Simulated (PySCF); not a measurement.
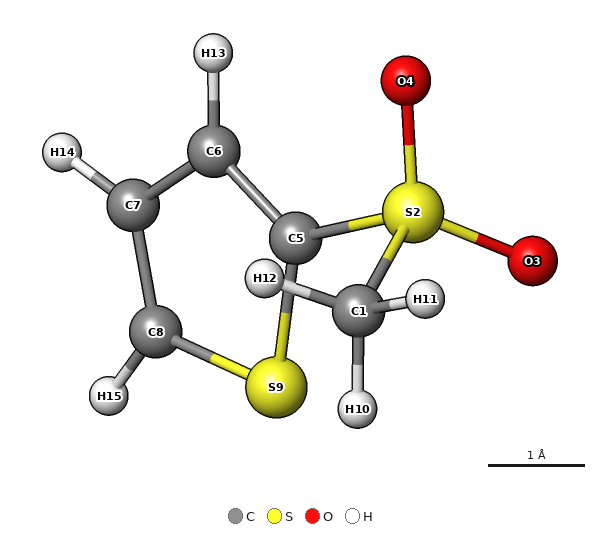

*The structure as given in the input (ball-and-stick view, seen at a tilt; atoms are numbered from 1 in the order of the input).*

Bond lengths as drawn: C–C 1.36 to 1.41 Å, C–H 1.07 to 1.08 Å, C–S 1.72 to 1.81 Å and O–S 1.43 Å.

## Run report: C$_{5}$H$_{6}$O$_{2}$S$_{2}$, spin–spin coupling calculation

System: C$_{5}$H$_{6}$O$_{2}$S$_{2}$, SMILES CS(=O)(=O)c1cccs1.
Method: PBE0/6-31++G** indirect spin-spin coupling, non-relativistic, IEF-PCM acetone (PySCF 2.14.0).

The geometry comes from this level: GFN2-xTB. It belongs to a series of runs on one base structure; here: solvent acetone; PBE0/6-31++G**; damp 0.3. Figures and captions count atoms from 1; the log counts them from 0 in places.

Input:
```
{"job": {"kind": "j", "xc": "PBE0", "basis": "6-31++G**", "solvent": "acetone", "scf": {"damp": 0.3}}, "charge": 0, "multiplicity": 1}
C     -2.245359     0.811600     0.542984
S     -1.536546    -0.607111    -0.335642
O     -2.009516    -0.593428    -1.690248
O     -1.737080    -1.791145     0.449792
C      0.203568    -0.251447    -0.336494
C      1.193815    -0.963056     0.264855
C      2.466744    -0.389065     0.055905
C      2.408071     0.741728    -0.696431
S      0.801667     1.125489    -1.174874
H     -2.019079     1.707215    -0.021034
H     -3.315997     0.660452     0.600549
H     -1.811000     0.841929     1.533773
H      1.000823    -1.858559     0.825634
H      3.378865    -0.800710     0.447541
H      3.216610     1.374098    -1.005188
```

The first line tells a small driver script what to run in PySCF; the rest is the geometry in Å.

Command:
```bash
OMP_NUM_THREADS=1 python <driver script> task.json out
```

The program's output:
```
damping 0.30 in the first 6 cycles
final grid: 134184 points
cycle   1  E = -1140.0084709176  dE =  2.315e+00  |g| = 1.066e+00  |ddm| = 1.511e+01
cycle   2  E = -1140.0386039765  dE = -3.013e-02  |g| = 9.954e-01  |ddm| = 2.470e+01
cycle   3  E = -1140.0580813578  dE = -1.948e-02  |g| = 9.291e-01  |ddm| = 2.454e+01
cycle   4  E = -1140.0503623670  dE =  7.719e-03  |g| = 9.441e-01  |ddm| = 2.288e+01
cycle   5  E = -1140.0522525411  dE = -1.890e-03  |g| = 9.172e-01  |ddm| = 2.264e+01
cycle   6  E = -1139.4813629939  dE =  5.709e-01  |g| = 1.896e+00  |ddm| = 4.161e+01
cycle   7  E = -1138.1278222786  dE =  1.354e+00  |g| = 2.978e+00  |ddm| = 4.745e+01
cycle   8  E = -1140.2215570600  dE = -2.094e+00  |g| = 1.915e-01  |ddm| = 1.623e+01
cycle   9  E = -1140.2166402701  dE =  4.917e-03  |g| = 2.393e-01  |ddm| = 1.468e+00
cycle  10  E = -1140.2316068361  dE = -1.497e-02  |g| = 1.846e-02  |ddm| = 9.984e-01
cycle  11  E = -1140.2316782126  dE = -7.138e-05  |g| = 8.238e-03  |ddm| = 9.045e-02
cycle  12  E = -1140.2316944601  dE = -1.625e-05  |g| = 1.917e-03  |ddm| = 6.689e-02
cycle  13  E = -1140.2316951676  dE = -7.075e-07  |g| = 1.075e-03  |ddm| = 1.202e-02
cycle  14  E = -1140.2316953939  dE = -2.263e-07  |g| = 2.293e-04  |ddm| = 9.556e-03
cycle  15  E = -1140.2316954057  dE = -1.181e-08  |g| = 7.227e-05  |ddm| = 1.150e-03
cycle  16  E = -1140.2316954073  dE = -1.529e-09  |g| = 2.312e-05  |ddm| = 8.444e-04
cycle  17  E = -1140.2316954074  dE = -1.194e-10  |g| = 6.070e-06  |ddm| = 1.330e-04
converged SCF energy = -1140.2316954074

Indirect spin-spin couplings (Hz)
  i      j    bonds     total        FC       PSO       DSO        SD
  0 C    9 H    1    153.815   152.387     0.547     0.881         -
  0 C   10 H    1    153.462   152.071     0.553     0.838         -
  0 C   11 H    1    154.926   153.533     0.534     0.859         -
  0 C   12 H    4     -0.193    -0.116     0.101    -0.178         -
  0 C   13 H    5      0.249     0.329     0.145    -0.224         -
  0 C   14 H    5     -0.213    -0.108     0.118    -0.223         -
  1 S    9 H    2     -1.221    -1.267    -0.007     0.052         -
  1 S   10 H    2     -2.739    -2.734    -0.046     0.041         -
  1 S   11 H    2     -1.280    -1.301    -0.028     0.050         -
  1 S   12 H    3      1.354     1.353    -0.038     0.039         -
  1 S   13 H    4      0.336     0.348     0.058    -0.069         -
  1 S   14 H    4      0.917     0.940     0.062    -0.086         -
  2 O    9 H    3     -0.125    -0.079    -0.041    -0.005         -
  2 O   10 H    3      0.409     0.267     0.090     0.052         -
  2 O   11 H    3     -1.528    -2.052     0.154     0.370         -
  2 O   12 H    4      0.186     0.070    -0.074     0.190         -
  2 O   14 H    5      0.191     0.105    -0.060     0.146         -
  3 O    9 H    3     -1.694    -2.208     0.146     0.368         -
  3 O   10 H    3      0.319     0.172     0.094     0.053         -
  3 O   11 H    3     -0.056    -0.014    -0.048     0.006         -
  3 O   12 H    4     -0.252    -0.105     0.087    -0.234         -
  3 O   14 H    5     -0.209    -0.284    -0.098     0.172         -
  4 C    9 H    3     -1.118    -1.211    -0.160     0.253         -
  4 C   10 H    3      3.149     3.368     0.140    -0.360         -
  4 C   11 H    3     -1.122    -1.287    -0.133     0.298         -
  4 C   12 H    2      1.184     2.231    -0.980    -0.066         -
  4 C   13 H    3      9.470     9.554     0.314    -0.398         -
  4 C   14 H    3      3.348     3.632     0.161    -0.445         -
  5 C    9 H    4     -0.152    -0.081     0.119    -0.190         -
  5 C   10 H    4      0.913     1.057     0.173    -0.317         -
  5 C   12 H    1    178.032   177.141    -0.182     1.072         -
  5 C   13 H    2      2.843     3.687    -0.558    -0.286         -
  5 C   14 H    3      8.244     8.552     0.198    -0.507         -
  6 C   10 H    5     -0.175    -0.047     0.154    -0.281         -
  6 C   11 H    5     -0.150    -0.120     0.026    -0.056         -
  6 C   12 H    2      1.606     2.409    -0.513    -0.290         -
  6 C   13 H    1    177.460   176.481     0.057     0.922         -
  6 C   14 H    2      0.002     1.203    -0.775    -0.427         -
  7 C   10 H    5      0.271     0.431     0.136    -0.296         -
  7 C   12 H    3      9.636     9.855     0.267    -0.486         -
  7 C   13 H    2      4.684     5.915    -0.864    -0.367         -
  7 C   14 H    1    195.142   194.527    -0.346     0.961         -
  8 S    9 H    4      0.585     0.461     0.023     0.101         -
  8 S   12 H    3      0.876     1.055    -0.043    -0.136         -
  8 S   13 H    3      1.854     2.004    -0.008    -0.142         -
  8 S   14 H    2      8.462     9.722    -1.189    -0.071         -
  9 H   10 H    2    -16.180   -16.034     2.084    -2.230         -
  9 H   11 H    2    -14.582   -14.405     2.074    -2.250         -
  9 H   12 H    5     -0.477    -0.000     0.649    -1.125         -
  9 H   13 H    6     -0.385     0.000     0.533    -0.919         -
  9 H   14 H    6     -0.339     0.041     0.284    -0.664         -
 10 H   11 H    2    -15.997   -15.794     2.094    -2.297         -
 10 H   12 H    5     -0.758    -0.270     0.602    -1.090         -
 10 H   13 H    6     -0.230     0.182     0.634    -1.046         -
 10 H   14 H    6     -0.742    -0.269     0.604    -1.077         -
 11 H   13 H    6     -0.191    -0.005     0.333    -0.518         -
 11 H   14 H    6     -0.390    -0.061     0.374    -0.703         -
 12 H   13 H    3      4.185     4.294     0.477    -0.586         -
 12 H   14 H    4      0.273     0.970     1.289    -1.986         -
 13 H   14 H    3      5.394     5.705     0.547    -0.857         -
```

Summary:

| quantity | value |
| --- | --- |
| outcome | converged |
| total energy | −1140.231695 hartree |
| HOMO | −7.47 eV |
| LUMO | −1.27 eV |
| dipole moment | 6.67 D |
| hardware | 1 CPU thread, shared host |
| wall time | 48 s |
| peak memory | 1.1 GiB |

Notes:

Settings chosen away from the usual ones: solvent acetone; PBE0/6-31++G**; damp 0.3.

Hardware: one thread of Arm Neoverse V1. The machine was shared with other jobs.
